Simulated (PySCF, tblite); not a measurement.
# Si2AsH7: dynamics, then NMR shifts and electronic excitations on frames

How do NMR shifts and electronic excitations of Si2AsH7 (`[SiH3][AsH][SiH3]`) change as the atoms move?

Programs: tblite 0.8.0 and PySCF 2.14.0, with density-fitted response routines of our own. Each step states its level of theory. These are calculated values for one molecule in the gas phase, unless marked as measured. Atoms count from 0, in the outputs and in this text.

## Step 1: The molecule as given

10 atoms, charge 0, multiplicity 1; geometry from: GFN2-xTB.

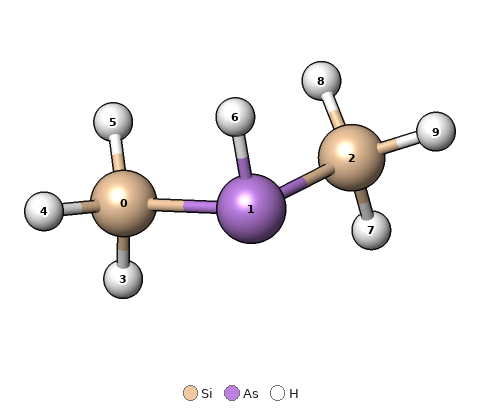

The starting geometry (silicon light orange, arsenic purple, hydrogen white), atoms numbered.

## Step 2: A short Langevin run with GFN2-xTB

The job: settings as JSON, then the geometry in Å.

```
{"job": {"kind": "md", "xc": "GFN2-xTB", "basis": "xTB", "temperature": 300, "steps": 2000, "every": 50, "frames": 5}, "charge": 0, "multiplicity": 1}
Si    -1.751130    -0.068290     0.102310
As     0.071597     1.264074     0.634752
Si     1.742729    -0.239287     0.063633
H     -1.946483    -1.081731     1.148106
H     -2.972587     0.745881     0.047817
H     -1.651558    -0.780924    -1.179626
H      0.081041     1.926008    -0.718969
H      1.855679    -1.253551     1.121182
H      1.540485    -0.952543    -1.206146
H      3.039110     0.445017    -0.035586
```

Method: GFN2-xTB Langevin dynamics, gas phase.

On the command line:

```bash
$ OMP_NUM_THREADS=1 python probes_run.py task.json out
```

The driver reads the jobs from task.json and runs them one after another.

Output:

```text
t/fs     T/K      E/eV
    0.0   254.2   -255.78357
   25.0   180.8   -255.65158
   50.0   225.5   -255.55242
   75.0   227.5   -255.57670
  100.0   164.5   -255.54044
  125.0   186.3   -255.55527
  150.0   219.6   -255.52691
  175.0   221.8   -255.47683
  200.0   273.8   -255.55685
  225.0   355.9   -255.57478
  250.0   287.9   -255.56142
  275.0   339.9   -255.47223
  300.0   322.9   -255.56531
  325.0   157.7   -255.57168
  350.0   200.1   -255.59238
  375.0   140.6   -255.48683
  400.0   143.2   -255.54225
  425.0   266.6   -255.56930
  450.0   251.8   -255.55732
  475.0   193.5   -255.50077
  500.0   218.7   -255.52331
  525.0   246.6   -255.43434
  550.0   200.4   -255.43401
  575.0   198.7   -255.48721
  600.0   286.0   -255.57513
  625.0   278.7   -255.58232
  650.0   195.7   -255.41698
  675.0   266.4   -255.48361
  700.0   301.2   -255.54821
  725.0   158.9   -255.43940
  750.0   242.9   -255.56527
  775.0   256.4   -255.56890
  800.0   206.5   -255.51512
  825.0   361.3   -255.57670
  850.0   302.8   -255.58511
  875.0   282.5   -255.44990
  900.0   262.8   -255.54504
  925.0   307.3   -255.55084
  950.0   194.3   -255.55819
  975.0   140.2   -255.46227
 1000.0   206.9   -255.50785
```

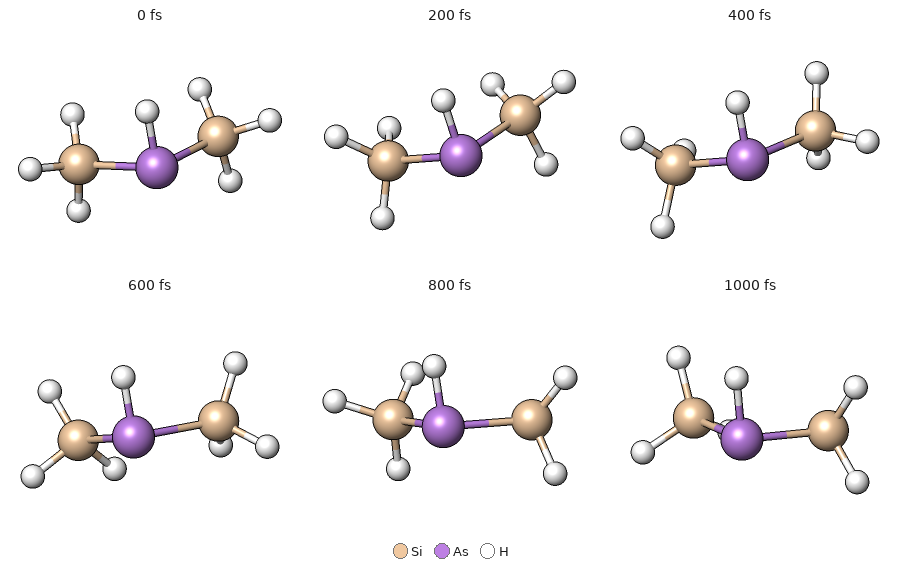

Frames of the run.

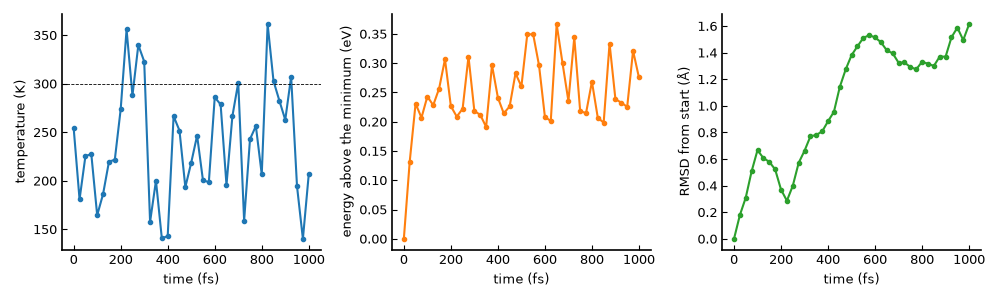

Temperature, potential energy and distance from the start.

Positions (Å) and forces (eV/Å) at 1000 fs:

```xyz
10

Si   -2.112   -0.359   -0.310   -0.153   -0.013   -0.414
As   -1.104    1.556    0.557   -0.861    0.659   -0.888
Si    1.038    0.848    0.707    0.787   -0.318    0.539
H    -1.275   -1.518    0.105   -0.340    0.089   -0.114
H    -3.492   -0.455    0.278    0.490   -0.101   -0.293
H    -2.191   -0.368   -1.831   -0.031   -0.053    0.847
H    -0.970    2.244   -0.887   -0.004   -0.425    0.843
H     1.876    1.698   -0.151    0.099   -0.290   -0.050
H     1.482    1.223    2.110   -0.115   -0.366   -0.564
H     1.193   -0.651    0.492    0.128    0.817    0.095
```

## Step 3: Shielding tensors: 250 fs, PBE0/pcSseg-1

The job: settings as JSON, then the geometry in Å.

```
{"job": {"kind": "nmr", "xc": "PBE0", "basis": "pcSseg-1", "pop": false}, "charge": 0, "multiplicity": 1}
Si    -1.807700    -0.063700     0.272700
As    -0.048200     1.435100     0.632200
Si     1.558100    -0.139100     0.061200
H     -1.677400    -1.302300     1.048500
H     -3.102200     0.499900     0.564500
H     -1.773700    -0.587500    -1.147500
H      0.026500     1.924500    -0.797700
H      2.239000    -0.633600     1.291900
H      0.916400    -1.033200    -0.872500
H      2.534500     0.526500    -0.807800
```

Method: GIAO PBE0/pcSseg-1 NMR shielding, non-relativistic, gas phase.

Output:

```text
coarse grid: 37464 points
cycle   1  E = -2818.2635759065  dE = -9.477e-01  |g| = 6.631e-01  |ddm| = 2.890e+00
cycle   2  E = -2818.2711665043  dE = -7.591e-03  |g| = 4.239e-01  |ddm| = 3.454e-01
cycle   3  E = -2818.2804645451  dE = -9.298e-03  |g| = 7.517e-02  |ddm| = 2.273e-01
cycle   4  E = -2818.2809131243  dE = -4.486e-04  |g| = 1.490e-02  |ddm| = 8.530e-02
cycle   5  E = -2818.2809744392  dE = -6.131e-05  |g| = 1.860e-03  |ddm| = 2.737e-02
cycle   6  E = -2818.2809758241  dE = -1.385e-06  |g| = 5.728e-04  |ddm| = 4.095e-03
final grid: 74536 points
cycle   7  E = -2818.2810300819  dE = -5.757e-08  |g| = 5.484e-04  |ddm| = 2.395e-03
cycle   8  E = -2818.2810300848  dE = -2.866e-09  |g| = 5.486e-04  |ddm| = 1.615e-03
cycle   9  E = -2818.2810301954  dE = -1.106e-07  |g| = 4.532e-05  |ddm| = 8.121e-04
cycle  10  E = -2818.2810301958  dE = -4.438e-10  |g| = 7.461e-06  |ddm| = 6.380e-05
converged SCF energy = -2818.2810301958

GIAO shielding tensors (ppm)
atom      isotropic    diamagn.    paramagn.     s11        s22        s33       span
  0 Si     425.990     879.584    -453.594    376.003    421.095    480.871    104.868
  1 As    2106.084    2879.972    -773.888   1920.050   2049.724   2348.479    428.429
  2 Si     431.203     879.889    -448.685    398.214    418.394    477.003     78.788
  3 H       27.820      29.107      -1.287     24.045     25.859     33.557      9.512
  4 H       27.838      28.881      -1.043     23.188     25.140     35.186     11.998
  5 H       27.004      28.440      -1.436     22.937     25.053     33.022     10.086
  6 H       30.326      30.244       0.082     22.498     24.467     44.012     21.514
  7 H       27.152      28.155      -1.003     23.238     24.491     33.728     10.491
  8 H       27.551      29.638      -2.088     22.925     26.560     33.167     10.242
  9 H       27.487      28.954      -1.467     23.376     25.274     33.810     10.434
```

Run time: 6.3 s. Hardware: 1 thread of Arm Neoverse V2, shared host; peak memory 0.6 GiB.

Shifts follow as δ = σ(reference) − σ, with reference shieldings (ppm) from runs at the same level and on the same kind of geometry: 1H TMS 31.72, 29Si TMS 349.2, 75As AsH3 1989. The references are single molecules in the gas phase. Shifts against hydride references such as AlH4− lie on their own scale. Each atom is listed at this fixed geometry, with no averaging over motion; a spectrum would average atoms that exchange fast.

```csv
atoms,environment,σ (ppm),δ (ppm)
H5,hydrogen on a silicon bonded to As,27.00,4.71
H7,hydrogen on a silicon bonded to As,27.15,4.56
H9,hydrogen on a silicon bonded to As,27.49,4.23
H8,hydrogen on a silicon bonded to As,27.55,4.17
H3,hydrogen on a silicon bonded to As,27.82,3.90
H4,hydrogen on a silicon bonded to As,27.84,3.88
H6,hydrogen on an arsenic bonded to 2 Si,30.33,1.39
Si0,"silicon bonded to As, 3 H",426.0,-76.8
Si2,"silicon bonded to As, 3 H",431.2,-82.0
As1,"arsenic bonded to 2 Si, H",2106,-117
```

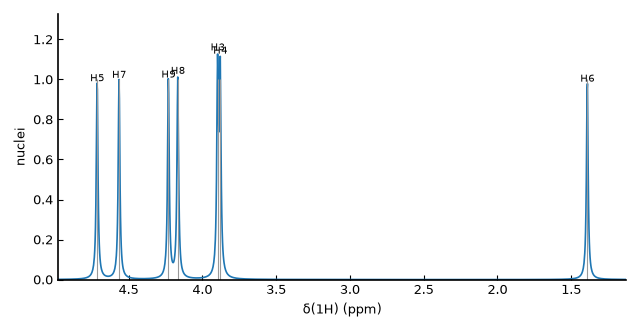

1H lines at the computed shifts, without couplings. Lines are broadened to a width of 0.01 ppm (Lorentzian).

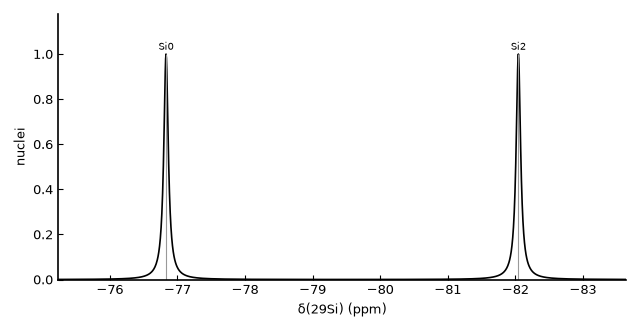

29Si lines at the computed shifts, without couplings. Lines are broadened to a width of 0.08 ppm (Lorentzian).

## Step 4: TDDFT and polarisability: 250 fs, PBE0/def2-SVPD

Same as in step 3 but for these lines:

```diff
@@ -1,2 +1,2 @@
-{"job": {"kind": "nmr", "xc": "PBE0", "basis": "pcSseg-1", "pop": false}, "charge": 0, "multiplicity": 1}
+{"job": {"kind": "uv", "xc": "PBE0", "basis": "def2-SVPD", "nstates": 5, "ntriplets": 0}, "charge": 0, "multiplicity": 1}
 Si    -1.807700    -0.063700     0.272700
```

Method: TDDFT PBE0/def2-SVPD, vertical, gas phase, core orbitals frozen in the response.

Output:

```text
coarse grid: 37464 points
cycle   1  E = -2818.0760169563  dE = -8.580e-01  |g| = 1.960e-01  |ddm| = 3.385e+00
cycle   2  E = -2818.0811453809  dE = -5.128e-03  |g| = 1.080e-01  |ddm| = 5.201e-01
cycle   3  E = -2818.0834024406  dE = -2.257e-03  |g| = 1.933e-02  |ddm| = 2.004e-01
cycle   4  E = -2818.0835453713  dE = -1.429e-04  |g| = 9.860e-03  |ddm| = 5.795e-02
cycle   5  E = -2818.0835717104  dE = -2.634e-05  |g| = 1.308e-03  |ddm| = 2.070e-02
cycle   6  E = -2818.0835720188  dE = -3.084e-07  |g| = 3.237e-04  |ddm| = 3.674e-03
final grid: 74536 points
cycle   7  E = -2818.0836059144  dE = -9.386e-08  |g| = 3.526e-04  |ddm| = 3.977e-03
cycle   8  E = -2818.0836059155  dE = -1.118e-09  |g| = 3.866e-04  |ddm| = 1.361e-03
cycle   9  E = -2818.0836059462  dE = -3.072e-08  |g| = 2.235e-05  |ddm| = 6.321e-04
cycle  10  E = -2818.0836059464  dE = -1.646e-10  |g| = 5.499e-06  |ddm| = 5.562e-05
converged SCF energy = -2818.0836059464

Static polarisability (au): isotropic 91.370, principal 76.084 89.818 108.208

Singlet excitations
state   eV       nm        f      main configurations
  1   5.7473    215.7   0.00548   H->L 0.96
  2   5.9693    207.7   0.06974   H->L+1 0.96
  3   6.2712    197.7   0.04798   H->L+2 0.87
  4   6.5468    189.4   0.03091   H->L+3 0.89
  5   6.8687    180.5   0.01853   H-1->L 0.79, H->L+4 0.09
```

It took 8.3 s on 1 thread of Arm Neoverse V2, shared host; peak memory 0.66 GiB.

Frontier orbitals and where they lie:

```csv
orbital,eV,atoms
HOMO−3,-9.77,"Si0 26 %, Si2 18 %, H3 16 %"
HOMO−2,-9.15,"As1 18 %, Si0 17 %, Si2 16 %"
HOMO−1,-8.44,"As1 38 %, Si2 22 %, Si0 17 %"
HOMO,-7.33,"As1 62 %, Si0 11 %, Si2 11 %"
LUMO,-0.30,"As1 34 %, Si0 18 %, H6 16 %"
LUMO+1,-0.18,"As1 25 %, Si0 21 %, Si2 19 %"
LUMO+2,0.05,"As1 29 %, Si2 25 %, Si0 17 %"
```

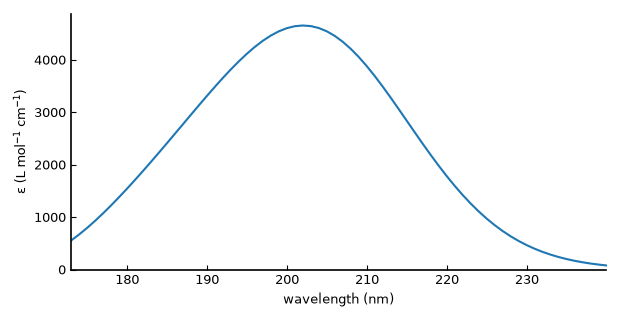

Absorption spectrum: each of the 5 states is a Gaussian band of 0.4 eV half-width at 1/e. Beyond the last state computed it falls off for lack of states.

Further results of this job:

```csv
property,computed
dipole moment (D),0.33
polarisability (Å³),13.54
HOMO–LUMO gap (eV),7.03
−ε(HOMO) (eV),7.33
```

## Step 5: Nuclear shieldings: 425 fs, PBE0/pcSseg-1

The job: settings as JSON, then the geometry in Å.

```
{"job": {"kind": "nmr", "xc": "PBE0", "basis": "pcSseg-1", "pop": false}, "charge": 0, "multiplicity": 1}
Si    -1.827900    -0.150100     0.405500
As    -0.117600     1.405200     0.619100
Si     1.721400     0.062500     0.204400
H     -1.420100    -1.323500    -0.354200
H     -2.475400    -0.719700     1.583500
H     -2.996300     0.196300    -0.466900
H     -0.379600     1.887800    -0.791100
H      1.568600    -1.273700     0.762900
H      2.022600    -0.192800    -1.244800
H      2.952500     0.727900     0.644800
```

With the program's defaults for keys left out, this is: GIAO PBE0/pcSseg-1 NMR shielding, non-relativistic, gas phase.

Output:

```text
coarse grid: 37464 points
cycle   1  E = -2818.2577847776  dE = -9.481e-01  |g| = 6.727e-01  |ddm| = 2.877e+00
cycle   2  E = -2818.2642686824  dE = -6.484e-03  |g| = 4.532e-01  |ddm| = 3.831e-01
cycle   3  E = -2818.2756778540  dE = -1.141e-02  |g| = 8.618e-02  |ddm| = 2.924e-01
cycle   4  E = -2818.2763931300  dE = -7.153e-04  |g| = 1.542e-02  |ddm| = 1.035e-01
cycle   5  E = -2818.2764604227  dE = -6.729e-05  |g| = 1.890e-03  |ddm| = 2.637e-02
cycle   6  E = -2818.2764618385  dE = -1.416e-06  |g| = 4.704e-04  |ddm| = 3.827e-03
final grid: 74536 points
cycle   7  E = -2818.2764897104  dE = -3.905e-08  |g| = 4.191e-04  |ddm| = 1.705e-03
cycle   8  E = -2818.2764897178  dE = -7.409e-09  |g| = 4.007e-04  |ddm| = 1.186e-03
cycle   9  E = -2818.2764897768  dE = -5.895e-08  |g| = 2.558e-05  |ddm| = 5.742e-04
cycle  10  E = -2818.2764897770  dE = -2.101e-10  |g| = 6.878e-06  |ddm| = 4.392e-05
converged SCF energy = -2818.2764897770

GIAO shielding tensors (ppm)
atom      isotropic    diamagn.    paramagn.     s11        s22        s33       span
  0 Si     441.605     879.642    -438.037    404.930    416.018    503.866     98.935
  1 As    2100.880    2879.375    -778.495   1924.598   2081.293   2296.748    372.150
  2 Si     432.959     879.277    -446.318    387.703    425.760    485.414     97.711
  3 H       27.848      29.595      -1.747     23.090     26.340     34.114     11.024
  4 H       27.997      28.518      -0.521     24.007     25.019     34.965     10.958
  5 H       27.252      27.996      -0.745     23.294     24.603     33.858     10.564
  6 H       29.905      29.696       0.209     21.633     24.448     43.635     22.001
  7 H       27.814      28.799      -0.985     23.474     26.012     33.956     10.482
  8 H       27.062      28.223      -1.161     23.018     24.930     33.237     10.218
  9 H       27.586      28.209      -0.623     23.010     25.226     34.521     11.511
```

Wall time 6.6 s (1 thread of Arm Neoverse V2, shared host); peak memory 0.7 GiB.

This run: δ Si2 -83.8, Si0 -92.4, As1 -112, H8 4.66, H5 4.47 ppm.

## Step 6: Ultraviolet spectrum: 425 fs, PBE0/def2-SVPD

Same as in step 5 but for these lines:

```diff
@@ -1,2 +1,2 @@
-{"job": {"kind": "nmr", "xc": "PBE0", "basis": "pcSseg-1", "pop": false}, "charge": 0, "multiplicity": 1}
+{"job": {"kind": "uv", "xc": "PBE0", "basis": "def2-SVPD", "nstates": 5, "ntriplets": 0}, "charge": 0, "multiplicity": 1}
 Si    -1.827900    -0.150100     0.405500
```

Level: TDDFT PBE0/def2-SVPD, vertical, gas phase, core orbitals frozen in the response.

Output:

```text
coarse grid: 37464 points
cycle   1  E = -2818.0708017713  dE = -8.591e-01  |g| = 2.037e-01  |ddm| = 3.432e+00
cycle   2  E = -2818.0764746612  dE = -5.673e-03  |g| = 1.224e-01  |ddm| = 4.523e-01
cycle   3  E = -2818.0785432893  dE = -2.069e-03  |g| = 1.961e-02  |ddm| = 1.618e-01
cycle   4  E = -2818.0786198422  dE = -7.655e-05  |g| = 5.423e-03  |ddm| = 4.695e-02
cycle   5  E = -2818.0786293672  dE = -9.525e-06  |g| = 1.192e-03  |ddm| = 1.540e-02
final grid: 74536 points
cycle   6  E = -2818.0786405179  dE = -1.980e-08  |g| = 1.321e-03  |ddm| = 5.922e-03
cycle   7  E = -2818.0786403762  dE =  1.417e-07  |g| = 1.590e-03  |ddm| = 5.315e-03
cycle   8  E = -2818.0786411319  dE = -7.557e-07  |g| = 1.087e-04  |ddm| = 2.860e-03
cycle   9  E = -2818.0786411345  dE = -2.578e-09  |g| = 7.924e-06  |ddm| = 1.549e-04
cycle  10  E = -2818.0786411345  dE = -3.638e-11  |g| = 2.184e-06  |ddm| = 2.212e-05
converged SCF energy = -2818.0786411345

Static polarisability (au): isotropic 92.372, principal 76.020 88.144 112.953

Singlet excitations
state   eV       nm        f      main configurations
  1   5.3416    232.1   0.01800   H->L 0.97
  2   5.7777    214.6   0.03535   H->L+1 0.99
  3   6.1309    202.2   0.04420   H->L+2 0.89
  4   6.6802    185.6   0.01169   H->L+3 0.80
  5   6.9763    177.7   0.01378   H->L+4 0.64, H-1->L 0.14, H->L+3 0.13
```

It took 7.7 s on 1 thread of Arm Neoverse V2, shared host; peak memory 0.66 GiB.

Key values: HOMO -7.37 eV, LUMO -0.74 eV; lowest singlet 5.34 eV.

## Step 7: NMR shieldings: 625 fs, PBE0/pcSseg-1

The job: settings as JSON, then the geometry in Å.

```
{"job": {"kind": "nmr", "xc": "PBE0", "basis": "pcSseg-1", "pop": false}, "charge": 0, "multiplicity": 1}
Si    -1.620000    -0.639100     0.223200
As    -0.377300     1.298900     0.602700
Si     1.810200     0.500900     0.569100
H     -1.861900    -1.199200    -1.092500
H     -1.079400    -1.738100     1.072400
H     -2.999700    -0.408800     0.888600
H     -0.335600     1.641600    -0.837300
H      1.746600    -0.894300     1.076800
H      2.365600     0.327800    -0.776700
H      2.564200     1.305400     1.511300
```

Method: GIAO PBE0/pcSseg-1 NMR shielding, non-relativistic, gas phase.

Output:

```text
coarse grid: 37464 points
cycle   1  E = -2818.2616578309  dE = -9.683e-01  |g| = 6.659e-01  |ddm| = 2.877e+00
cycle   2  E = -2818.2689253781  dE = -7.268e-03  |g| = 4.305e-01  |ddm| = 3.612e-01
cycle   3  E = -2818.2790511613  dE = -1.013e-02  |g| = 7.471e-02  |ddm| = 2.419e-01
cycle   4  E = -2818.2794893353  dE = -4.382e-04  |g| = 1.451e-02  |ddm| = 8.034e-02
cycle   5  E = -2818.2795455817  dE = -5.625e-05  |g| = 2.026e-03  |ddm| = 2.530e-02
cycle   6  E = -2818.2795472297  dE = -1.648e-06  |g| = 5.132e-04  |ddm| = 3.962e-03
final grid: 74536 points
cycle   7  E = -2818.2794765855  dE = -4.241e-08  |g| = 4.382e-04  |ddm| = 1.551e-03
cycle   8  E = -2818.2794765950  dE = -9.519e-09  |g| = 4.144e-04  |ddm| = 1.252e-03
cycle   9  E = -2818.2794766610  dE = -6.599e-08  |g| = 3.682e-05  |ddm| = 6.057e-04
cycle  10  E = -2818.2794766613  dE = -3.838e-10  |g| = 9.351e-06  |ddm| = 6.106e-05
converged SCF energy = -2818.2794766613

GIAO shielding tensors (ppm)
atom      isotropic    diamagn.    paramagn.     s11        s22        s33       span
  0 Si     424.598     878.794    -454.196    389.724    402.746    481.326     91.603
  1 As    2143.574    2880.194    -736.620   2003.222   2138.862   2288.638    285.416
  2 Si     432.391     879.880    -447.489    405.953    413.950    477.270     71.317
  3 H       27.671      28.529      -0.858     23.603     25.020     34.389     10.786
  4 H       27.363      28.488      -1.125     23.406     25.565     33.119      9.713
  5 H       26.538      27.104      -0.567     22.206     24.434     32.974     10.768
  6 H       30.706      30.747      -0.041     22.446     24.857     44.815     22.369
  7 H       27.404      29.031      -1.627     23.112     26.349     32.752      9.639
  8 H       27.334      28.698      -1.364     23.032     25.163     33.806     10.774
  9 H       27.707      28.837      -1.130     23.106     25.333     34.681     11.575
```

Wall time 6 s (1 thread of Arm Neoverse V2, shared host); peak memory 0.66 GiB.

In short: δ Si0 -75.4, Si2 -83.2, As1 -155, H5 5.18, H8 4.38 ppm.

## Step 8: TDDFT and polarisability: 625 fs, PBE0/def2-SVPD

Same as in step 7 but for these lines:

```diff
@@ -1,2 +1,2 @@
-{"job": {"kind": "nmr", "xc": "PBE0", "basis": "pcSseg-1", "pop": false}, "charge": 0, "multiplicity": 1}
+{"job": {"kind": "uv", "xc": "PBE0", "basis": "def2-SVPD", "nstates": 5, "ntriplets": 0}, "charge": 0, "multiplicity": 1}
 Si    -1.620000    -0.639100     0.223200
```

Level: TDDFT PBE0/def2-SVPD, vertical, gas phase, core orbitals frozen in the response.

Output:

```text
coarse grid: 37464 points
cycle   1  E = -2818.0738829336  dE = -8.792e-01  |g| = 1.994e-01  |ddm| = 3.371e+00
cycle   2  E = -2818.0785833542  dE = -4.700e-03  |g| = 1.178e-01  |ddm| = 5.218e-01
cycle   3  E = -2818.0815507434  dE = -2.967e-03  |g| = 2.177e-02  |ddm| = 2.049e-01
cycle   4  E = -2818.0817383327  dE = -1.876e-04  |g| = 9.762e-03  |ddm| = 5.871e-02
cycle   5  E = -2818.0817614539  dE = -2.312e-05  |g| = 1.614e-03  |ddm| = 1.875e-02
cycle   6  E = -2818.0817619598  dE = -5.059e-07  |g| = 3.310e-04  |ddm| = 4.443e-03
final grid: 74536 points
cycle   7  E = -2818.0816836188  dE = -4.314e-08  |g| = 3.291e-04  |ddm| = 2.822e-03
cycle   8  E = -2818.0816836183  dE =  5.325e-10  |g| = 3.787e-04  |ddm| = 1.295e-03
cycle   9  E = -2818.0816836486  dE = -3.030e-08  |g| = 2.639e-05  |ddm| = 6.126e-04
cycle  10  E = -2818.0816836489  dE = -2.474e-10  |g| = 3.745e-06  |ddm| = 5.766e-05
converged SCF energy = -2818.0816836489

Static polarisability (au): isotropic 93.029, principal 75.888 88.912 114.287

Singlet excitations
state   eV       nm        f      main configurations
  1   5.4106    229.2   0.03291   H->L 0.97
  2   6.0156    206.1   0.04475   H->L+1 0.96
  3   6.1926    200.2   0.03021   H->L+2 0.82, H-1->L 0.14
  4   6.4603    191.9   0.02580   H->L+3 0.92
  5   6.7244    184.4   0.03873   H->L+4 0.51, H-1->L 0.41
```

It took 7.2 s on 1 thread of Arm Neoverse V2, shared host; peak memory 0.66 GiB.

In short: HOMO -7.31 eV, LUMO -0.67 eV; lowest singlet 5.41 eV.

(Part 1 of 2 ends here.)
